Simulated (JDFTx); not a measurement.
# Density-of-states run of NiMoIrPdW

NiMoIrPdW (P3m1, 5 atoms in the cell), computed with Kohn-Sham DFT of a periodic cell, PBE, DFT+U, PseudoDojo-SR-PBE-0.5-standard, spin-polarised (JDFTx 1.7.0 (patched build)).

The structure was built on a prototype by a generator; it need not be a known phase.

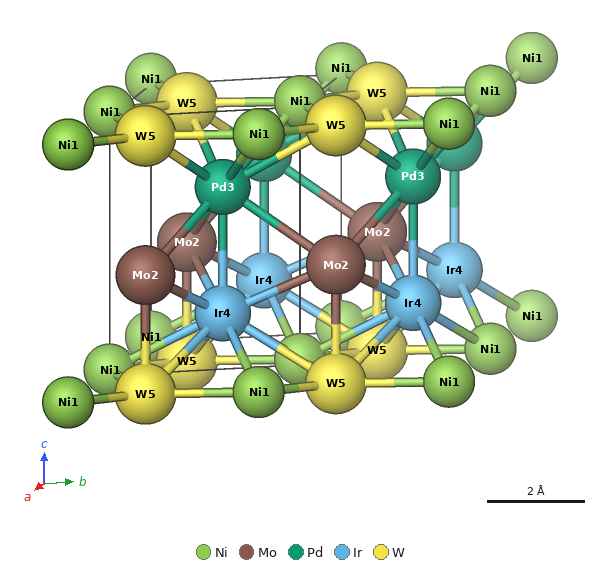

Fig. 1: The structure as given in the input (ball-and-stick view of the cell of the calculation, repeated 2 × 2 × 1, seen slightly off an axis; atoms are numbered from 1 in the order of the input).

## Input file
```
lattice \
    4.1467000000    -2.0733500000     0.0000000000 \
    0.0000000000     3.5911500000     0.0000000000 \
    0.0000000000     0.0000000000     5.4162900000
latt-scale 1.889726124626 1.889726124626 1.889726124626
coords-type Lattice
ion Ni     0.0000000000     0.0000000000     0.0222100000 1
ion Mo     0.6666700000     0.3333300000     0.4599600000 1
ion Pd     0.3333300000     0.6666700000     0.7460100000 1
ion Ir     0.3333300000     0.6666700000     0.2564100000 1
ion W      0.6666700000     0.3333300000     0.9998500000 1

ion-species pseudo/Ni.upf
ion-species pseudo/Mo.upf
ion-species pseudo/Pd.upf
ion-species pseudo/Ir.upf
ion-species pseudo/W.upf
elec-cutoff 49 392
elec-ex-corr gga-PBE
kpoint-folding 2 2 2
elec-smearing Fermi 0.0018374661
elec-n-bands 53
spintype z-spin
initial-magnetic-moments Ni 1 Mo 1 Ir 0.6
elec-initial-magnetization 2.6 no
add-U Ni d 0.073499 Mo d 0.073499 Pd d 0.073499 Ir d 0.073499 W d 0.073499
electronic-SCF nIterations 100 energyDiffThreshold 1e-08
electronic-minimize nIterations 30 energyDiffThreshold 1e-7
converge-empty-states yes
forces-output-coords Cartesian
density-of-states Esigma 0.002 \
  Total \
  OrthoOrbital Ni 1 1s \
  OrthoOrbital Ni 1 2s \
  OrthoOrbital Ni 1 p \
  OrthoOrbital Ni 1 d \
  OrthoOrbital Mo 1 1s \
  OrthoOrbital Mo 1 2s \
  OrthoOrbital Mo 1 p \
  OrthoOrbital Mo 1 d \
  OrthoOrbital Pd 1 s \
  OrthoOrbital Pd 1 p \
  OrthoOrbital Pd 1 d \
  OrthoOrbital Ir 1 1s \
  OrthoOrbital Ir 1 2s \
  OrthoOrbital Ir 1 p \
  OrthoOrbital Ir 1 d \
  OrthoOrbital W 1 1s \
  OrthoOrbital W 1 2s \
  OrthoOrbital W 1 p \
  OrthoOrbital W 1 d

dump-name run.$VAR
dump End Ecomponents EigStats BandEigs Kpoints Forces Stress DOS ElecDensity Dtot
```

Hardware: 1 thread of Intel Xeon (Sapphire Rapids), 64 GiB of memory available, shared host.

Command:
```bash
jdftx -c 1 -i NiMoIrPdW.in -o NiMoIrPdW.out
```

## What the program printed
```
*************** JDFTx 1.7.0 (patched build) ***************

Input parsed successfully to the following command list (including defaults):
[... the input with its defaults ...]

---------- Setting up symmetries ----------

Found 24 point-group symmetries of the bravais lattice
Found 6 space-group symmetries with basis
NOTE: symmetries hold only approximately (changing the metric by 1.0e-06 and atomic positions by 7.8e-05 bohrs), and energies do not
      resolve such small strains or displacements: for these, use symmetries none or a smaller symmetry-threshold.
Applied RMS atom displacement 4.04656e-05 bohrs to make symmetries exact.

---------- Initializing the Grid ----------
R =
[      7.83613     -3.91806            0  ]
[            0      6.78629            0  ]
[            0            0      10.2353  ]
unit cell volume = 544.295
G =
[   0.801823   0.462932         -0  ]
[          0   0.925865          0  ]
[          0         -0   0.613874  ]
Minimum fftbox size, Smin = [  72  72  92  ]
Chosen fftbox size, S = [  72  72  96  ]

---------- Initializing tighter grid for wavefunction operations ----------
R =
[      7.83613     -3.91806            0  ]
[            0      6.78629            0  ]
[            0            0      10.2353  ]
unit cell volume = 544.295
G =
[   0.801823   0.462932         -0  ]
[          0   0.925865          0  ]
[          0         -0   0.613874  ]
Minimum fftbox size, Smin = [  52  52  68  ]
Chosen fftbox size, S = [  54  54  70  ]

---------- Exchange Correlation functional ----------
Initalized PBE GGA exchange.
Initalized PBE GGA correlation.

---------- Setting up pseudopotentials ----------
Width of ionic core gaussian charges (only for fluid interactions / plotting) set to 0

Reading pseudopotential file 'pseudo/Ni.upf':
  'Ni' pseudopotential, 'PBE' functional
  Generated using ONCVPSP code by D. R. Hamann
  18 valence electrons, 4 orbitals, 6 projectors, 1001 radial grid points, with lMax = 2
    3S    l: 0   occupation:  2.0   eigenvalue: -4.081355
    3P    l: 1   occupation:  6.0   eigenvalue: -2.623460
    3D    l: 2   occupation:  8.0   eigenvalue: -0.326118
    4S    l: 0   occupation:  2.0   eigenvalue: -0.207378
  Core radius for overlap checks: 1.60 bohrs.

Reading pseudopotential file 'pseudo/Mo.upf':
  'Mo' pseudopotential, 'PBE' functional
  Generated using ONCVPSP code by D. R. Hamann
  14 valence electrons, 4 orbitals, 6 projectors, 1001 radial grid points, with lMax = 2
    4S    l: 0   occupation:  2.0   eigenvalue: -2.364714
    4P    l: 1   occupation:  6.0   eigenvalue: -1.414320
    4D    l: 2   occupation:  5.0   eigenvalue: -0.137921
    5S    l: 0   occupation:  1.0   eigenvalue: -0.150182
  Core radius for overlap checks: 1.35 bohrs.

Reading pseudopotential file 'pseudo/Pd.upf':
  'Pd' pseudopotential, 'PBE' functional
  Generated using ONCVPSP code by D. R. Hamann
  18 valence electrons, 3 orbitals, 6 projectors, 1001 radial grid points, with lMax = 2
    4S    l: 0   occupation:  2.0   eigenvalue: -3.135885
    4P    l: 1   occupation:  6.0   eigenvalue: -1.881528
    4D    l: 2   occupation: 10.0   eigenvalue: -0.148752
  Core radius for overlap checks: 1.48 bohrs.

Reading pseudopotential file 'pseudo/Ir.upf':
  'Ir' pseudopotential, 'PBE' functional
  Generated using ONCVPSP code by D. R. Hamann
  17 valence electrons, 4 orbitals, 8 projectors, 1001 radial grid points, with lMax = 3
    5S    l: 0   occupation:  2.0   eigenvalue: -3.600919
    5P    l: 1   occupation:  6.0   eigenvalue: -2.010143
    5D    l: 2   occupation:  7.0   eigenvalue: -0.262668
    6S    l: 0   occupation:  2.0   eigenvalue: -0.232672
  Core radius for overlap checks: 2.19 bohrs.

Reading pseudopotential file 'pseudo/W.upf':
  'W' pseudopotential, 'PBE' functional
  Generated using ONCVPSP code by D. R. Hamann
  14 valence electrons, 4 orbitals, 8 projectors, 1001 radial grid points, with lMax = 3
    5S    l: 0   occupation:  2.0   eigenvalue: -2.905892
    5P    l: 1   occupation:  6.0   eigenvalue: -1.587650
    5D    l: 2   occupation:  4.0   eigenvalue: -0.164649
    6S    l: 0   occupation:  2.0   eigenvalue: -0.209951
  Core radius for overlap checks: 2.00 bohrs.

Initialized 5 species with 5 total atoms.

Folded 1 k-points by 2x2x2 to 8 k-points.

---------- Setting up k-points, bands, fillings ----------
Reduced to 4 k-points under symmetry.
Computing the number of bands and number of electrons
Calculating initial fillings.
nElectrons:  81.000000   nBands: 53   nStates: 8

----- Setting up reduced wavefunction bases (one per k-point) -----
average nbasis = 8926.375 , ideal nbasis = 8917.083

----- Initializing Supercell corresponding to k-point mesh -----
Lattice vector linear combinations in supercell:
[   2   0   0  ]
[   0   2   0  ]
[   0   0   2  ]
Supercell lattice vectors:
[  15.6723  -7.83613  0  ]
[  0  13.5726  0  ]
[  0  0  20.4706  ]

---------- Setting up ewald sum ----------
Optimum gaussian width for ewald sums = 2.490921 bohr.
Real space sum over 1089 unit cells with max indices [  5  5  4  ]
Reciprocal space sum over 2873 terms with max indices [  6  6  8  ]

---------- Allocating electronic variables ----------
Initializing wave functions:  linear combination of atomic orbitals
Note: number of bands (53) exceeds available atomic orbitals (49)
Ni (M=1) pseudo-atom majority spin occupations:   s ( 1 0.5 )  p ( 3 )  d ( 5 )
Ni (M=1) pseudo-atom minority spin occupations:   s ( 1 0 )  p ( 3 )  d ( 4.5 )
Mo (M=1) pseudo-atom majority spin occupations:   s ( 1 1 )  p ( 3 )  d ( 2.5 )
Mo (M=1) pseudo-atom minority spin occupations:   s ( 1 1 )  p ( 3 )  d ( 1.5 )
Pd pseudo-atom occupations:   s ( 2 )  p ( 6 )  d ( 10 )
Ir (M=0.6) pseudo-atom majority spin occupations:   s ( 1 0 )  p ( 3 )  d ( 4.8 )
Ir (M=0.6) pseudo-atom minority spin occupations:   s ( 1 0 )  p ( 3 )  d ( 4.2 )
W pseudo-atom occupations:   s ( 2 2 )  p ( 6 )  d ( 4 )
	FillingsUpdate:  mu: +1.545059053  nElectrons: 81.000000  magneticMoment: [ Abs: 0.75670  Tot: -0.05893 ]
LCAOMinimize: Iter:   0  F: -503.7670847652230464  |grad|_K:  9.091e-02  alpha:  1.000e+00
	FillingsUpdate:  mu: +1.293482023  nElectrons: 81.000000  magneticMoment: [ Abs: 0.64227  Tot: +0.36304 ]
LCAOMinimize: Iter:   1  F: -522.0887168992915122  |grad|_K:  5.955e-02  alpha:  4.843e-01  linmin: -1.385e-02  cgtest: -1.047e+00
	FillingsUpdate:  mu: +1.077587049  nElectrons: 81.000000  magneticMoment: [ Abs: 0.73954  Tot: +0.64932 ]
[... 71 lines of inner loops ...]
LCAOMinimize: Iter:  29  F: -535.8463395523209556  |grad|_K:  1.453e-05  alpha:  4.059e-01  linmin:  2.487e-04  cgtest: -7.474e-03
	FillingsUpdate:  mu: +0.742762791  nElectrons: 81.000000  magneticMoment: [ Abs: 0.36266  Tot: +0.22131 ]
LCAOMinimize: Iter:  30  F: -535.8463404998498163  |grad|_K:  1.974e-05  alpha:  3.999e-01  linmin: -2.542e-04  cgtest:  7.617e-03
LCAOMinimize: None of the convergence criteria satisfied after 30 iterations.

-------- Electronic minimization -----------
Will mix electronic density at each iteration.
	FillingsUpdate:  mu: +0.742762791  nElectrons: 81.000000  magneticMoment: [ Abs: 0.36266  Tot: +0.22131 ]
	FillingsUpdate:  mu: +0.724604379  nElectrons: 81.000000  magneticMoment: [ Abs: 0.36266  Tot: +0.22131 ]
SCF: Cycle:  0   F: -535.956415134975487   dF: -1.101e-01   |Residual|: 5.157e-01   |deigs|: 5.719e-02
	FillingsUpdate:  mu: +0.702570322  nElectrons: 81.000000  magneticMoment: [ Abs: 0.23937  Tot: +0.17532 ]
SCF: Cycle:  1   F: -535.703061816395689   dF: +2.534e-01   |Residual|: 6.220e-01   |deigs|: 6.882e-02
	FillingsUpdate:  mu: +0.697252575  nElectrons: 81.000000  magneticMoment: [ Abs: 0.19690  Tot: +0.15231 ]
SCF: Cycle:  2   F: -536.179582292970963   dF: -4.765e-01   |Residual|: 1.221e-01   |deigs|: 4.125e-02
	FillingsUpdate:  mu: +0.693946377  nElectrons: 81.000000  magneticMoment: [ Abs: 0.15803  Tot: +0.10946 ]
SCF: Cycle:  3   F: -536.179122168397726   dF: +4.601e-04   |Residual|: 1.005e-01   |deigs|: 7.381e-03
	FillingsUpdate:  mu: +0.693061599  nElectrons: 81.000000  magneticMoment: [ Abs: 0.15256  Tot: +0.10578 ]
SCF: Cycle:  4   F: -536.185289602714647   dF: -6.167e-03   |Residual|: 3.936e-02   |deigs|: 3.258e-03
	FillingsUpdate:  mu: +0.692950894  nElectrons: 81.000000  magneticMoment: [ Abs: 0.15484  Tot: +0.10195 ]
SCF: Cycle:  5   F: -536.184278152386582   dF: +1.011e-03   |Residual|: 3.712e-02   |deigs|: 2.386e-03
	FillingsUpdate:  mu: +0.693378374  nElectrons: 81.000000  magneticMoment: [ Abs: 0.15891  Tot: +0.10102 ]
SCF: Cycle:  6   F: -536.185751639659998   dF: -1.473e-03   |Residual|: 1.614e-02   |deigs|: 1.407e-03
	FillingsUpdate:  mu: +0.693208029  nElectrons: 81.000000  magneticMoment: [ Abs: 0.16887  Tot: +0.10429 ]
SCF: Cycle:  7   F: -536.185832981294652   dF: -8.134e-05   |Residual|: 1.069e-02   |deigs|: 9.354e-04
	FillingsUpdate:  mu: +0.693141621  nElectrons: 81.000000  magneticMoment: [ Abs: 0.17730  Tot: +0.10864 ]
SCF: Cycle:  8   F: -536.185935925414242   dF: -1.029e-04   |Residual|: 4.307e-03   |deigs|: 5.730e-04
	FillingsUpdate:  mu: +0.693145768  nElectrons: 81.000000  magneticMoment: [ Abs: 0.18571  Tot: +0.11270 ]
SCF: Cycle:  9   F: -536.185944821511839   dF: -8.896e-06   |Residual|: 2.743e-03   |deigs|: 1.667e-04
	FillingsUpdate:  mu: +0.693160185  nElectrons: 81.000000  magneticMoment: [ Abs: 0.19426  Tot: +0.11754 ]
SCF: Cycle: 10   F: -536.185946809849725   dF: -1.988e-06   |Residual|: 2.261e-03   |deigs|: 7.536e-05
	FillingsUpdate:  mu: +0.693172059  nElectrons: 81.000000  magneticMoment: [ Abs: 0.20976  Tot: +0.12706 ]
SCF: Cycle: 11   F: -536.185946714490001   dF: +9.536e-08   |Residual|: 2.098e-03   |deigs|: 7.588e-05
	FillingsUpdate:  mu: +0.693093116  nElectrons: 81.000000  magneticMoment: [ Abs: 0.22883  Tot: +0.13926 ]
SCF: Cycle: 12   F: -536.185948335170565   dF: -1.621e-06   |Residual|: 1.558e-03   |deigs|: 9.942e-05
	FillingsUpdate:  mu: +0.693039042  nElectrons: 81.000000  magneticMoment: [ Abs: 0.24579  Tot: +0.14976 ]
SCF: Cycle: 13   F: -536.185949082224511   dF: -7.471e-07   |Residual|: 1.146e-03   |deigs|: 4.752e-05
	FillingsUpdate:  mu: +0.693046160  nElectrons: 81.000000  magneticMoment: [ Abs: 0.25044  Tot: +0.15202 ]
SCF: Cycle: 14   F: -536.185949375354767   dF: -2.931e-07   |Residual|: 1.010e-03   |deigs|: 2.792e-05
	FillingsUpdate:  mu: +0.693033655  nElectrons: 81.000000  magneticMoment: [ Abs: 0.25559  Tot: +0.15434 ]
SCF: Cycle: 15   F: -536.185949544545110   dF: -1.692e-07   |Residual|: 8.819e-04   |deigs|: 1.494e-05
	FillingsUpdate:  mu: +0.693017622  nElectrons: 81.000000  magneticMoment: [ Abs: 0.26829  Tot: +0.15880 ]
SCF: Cycle: 16   F: -536.185949793685722   dF: -2.491e-07   |Residual|: 6.518e-04   |deigs|: 3.247e-05
	FillingsUpdate:  mu: +0.693001278  nElectrons: 81.000000  magneticMoment: [ Abs: 0.27902  Tot: +0.16263 ]
SCF: Cycle: 17   F: -536.185949870674676   dF: -7.699e-08   |Residual|: 5.036e-04   |deigs|: 3.145e-05
	FillingsUpdate:  mu: +0.692991052  nElectrons: 81.000000  magneticMoment: [ Abs: 0.28211  Tot: +0.16293 ]
SCF: Cycle: 18   F: -536.185950007347742   dF: -1.367e-07   |Residual|: 2.745e-04   |deigs|: 1.594e-05
	FillingsUpdate:  mu: +0.692990565  nElectrons: 81.000000  magneticMoment: [ Abs: 0.28428  Tot: +0.16270 ]
SCF: Cycle: 19   F: -536.185950022124075   dF: -1.478e-08   |Residual|: 1.712e-04   |deigs|: 9.782e-06
	FillingsUpdate:  mu: +0.692986792  nElectrons: 81.000000  magneticMoment: [ Abs: 0.28677  Tot: +0.16338 ]
SCF: Cycle: 20   F: -536.185950041506430   dF: -1.938e-08   |Residual|: 6.939e-05   |deigs|: 6.945e-06
	FillingsUpdate:  mu: +0.692984504  nElectrons: 81.000000  magneticMoment: [ Abs: 0.28758  Tot: +0.16364 ]
SCF: Cycle: 21   F: -536.185950044113497   dF: -2.607e-09   |Residual|: 4.174e-05   |deigs|: 2.337e-06
	FillingsUpdate:  mu: +0.692983641  nElectrons: 81.000000  magneticMoment: [ Abs: 0.28802  Tot: +0.16372 ]
SCF: Cycle: 22   F: -536.185950045908726   dF: -1.795e-09   |Residual|: 1.862e-05   |deigs|: 1.655e-06
SCF: Converged (|Delta E|<1.000000e-08 for 2 iters).

Setting wave functions to eigenvectors of Hamiltonian
Converging empty states (this may take a while): |deigs|: 8.072e-06

# Stress tensor in Cartesian coordinates [Eh/a0^3]:
[   4.3703e-05            0            0  ]
[            0  4.37031e-05            0  ]
[            0            0  1.22873e-05  ]

# Ionic positions in lattice coordinates:
ion Ni   0.000000000000000   0.000000000000000   0.022210000000000 1
ion Mo   0.666666666666667   0.333333333333333   0.459960000000000 1
ion Pd   0.333333333333333   0.666666666666667   0.746010000000000 1
ion Ir   0.333333333333333   0.666666666666667   0.256410000000000 1
ion W   0.666666666666667   0.333333333333333   0.999850000000000 1

# Forces in Cartesian coordinates:
force Ni   0.000000000000000   0.000000000000000   0.000724458568692 1
force Mo   0.000000000000000   0.000000000000000  -0.037160467345551 1
force Pd   0.000000000000000   0.000000000000000  -0.000633188007711 1
force Ir   0.000000000000000   0.000000000000000   0.001708241818496 1
force W   0.000000000000000   0.000000000000000   0.035385259138288 1

# Energy components:
   Eewald =     -382.9436130751506084
       EH =      136.6825324632277727
     Eloc =     -428.1957546354819897
      Enl =        1.8202394027460791
      Exc =      -91.3482243897856563
 Exc_core =       28.0799255892640538
       KE =      199.4664521397439501
        U =        0.2534322054284434
-------------------------------------
     Etot =     -536.1850103000078889
       TS =        0.0009397459008366
-------------------------------------
        F =     -536.1859500459087258

IonicMinimize: Iter:   0  F: -536.185950045908726  |grad|_K:  1.326e-02
IonicMinimize: None of the convergence criteria satisfied after 0 iterations.

#--- Lowdin population analysis ---
# oxidation-state Ni +0.191
# magnetic-moments Ni +0.005
# oxidation-state Mo -0.222
# magnetic-moments Mo -0.066
# oxidation-state Pd +0.799
# magnetic-moments Pd +0.030
# oxidation-state Ir +0.039
# magnetic-moments Ir +0.077
# oxidation-state W -0.055
# magnetic-moments W +0.103

Dumping 'run.eigStats' ...
	eMin: -3.087079 at state 3 ( [ +0.000000 +0.500000 +0.500000 ] spin 1 )
	HOMO: +0.682462 at state 7 ( [ +0.000000 +0.500000 +0.500000 ] spin -1 )
	mu  : +0.692983
	LUMO: +0.693233 at state 2 ( [ +0.000000 +0.500000 +0.000000 ] spin 1 )
	eMax: +1.075843 at state 4 ( [ +0.000000 +0.000000 +0.000000 ] spin -1 )
	HOMO-LUMO gap: +0.010771
	Optical gap  : +0.010993 at state 2 ( [ +0.000000 +0.500000 +0.000000 ] spin 1 )

WARNING: weighted densities of states are not symmetrized: those that the symmetries change (such as of
a px orbital, of one of several like atoms, of a slice or a sphere) need 'symmetries none'.
Done!
```

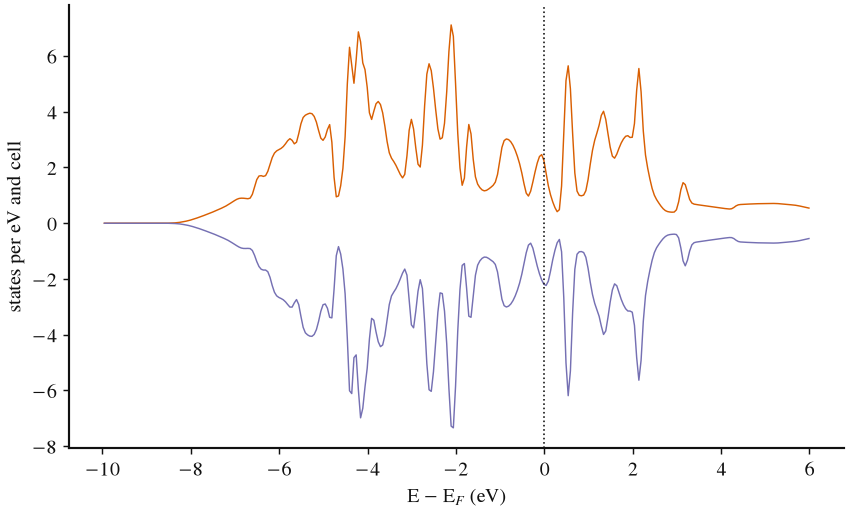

Fig. 2: Density of states from the levels on the mesh of the run, whose fine structure reflects that mesh, with energies from the Fermi level of the run (spin down drawn downwards). At the top of the window the curve may fall because the computed bands end.

## Key numbers

| quantity | value |
| --- | --- |
| outcome | converged |
| space group (tolerance 0.01 Å) | P3m1 (156) |
| electrons treated | 81 |
| free energy | −14590.3630 eV |
| Fermi energy | 18.857 eV |
| gap on the k-point mesh | none (metallic) |
| net moment of the cell | 0.16 μB |
| integrated absolute moment | 0.29 μB |
| pressure | −0.98 GPa |
| largest force (length of the vector) | 1.911 eV/Å |
| wall time | 7.1 min |
| peak memory | 0.42 GiB |

Settings chosen away from the usual ones: hubbard_u set to 2. The settings depart from the standard set-up of this series, which can bear on the numbers. Points of doubt noted for this run: coarse mesh. Spin–orbit coupling is left out, which matters for Ir and W.
